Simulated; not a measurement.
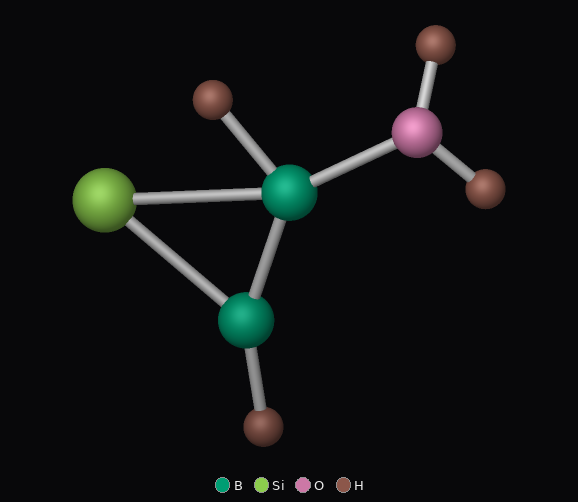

Computed geometry: PBE0-D4/def2-TZVP optimisation. No frequency run is at hand to confirm it as a minimum. Properties computed with RKS PBE0-D4/def2-TZVPP.

Q: Estimate the LUMO energy (Kohn–Sham orbital).

A: −1.35 eV.

Q: What is the HOMO energy (Kohn–Sham orbital)?

A: −5.13 eV.

Q: What is the dispersion correction?

A: −12.3 kJ/mol.

Run time: the PBE0-D4/def2-TZVPP run behind this (8 atoms in its input) took 2.8 s (wall time) on 2 threads of Arm Neoverse V2. The host was shared, so the time is rough. The program was a development build.
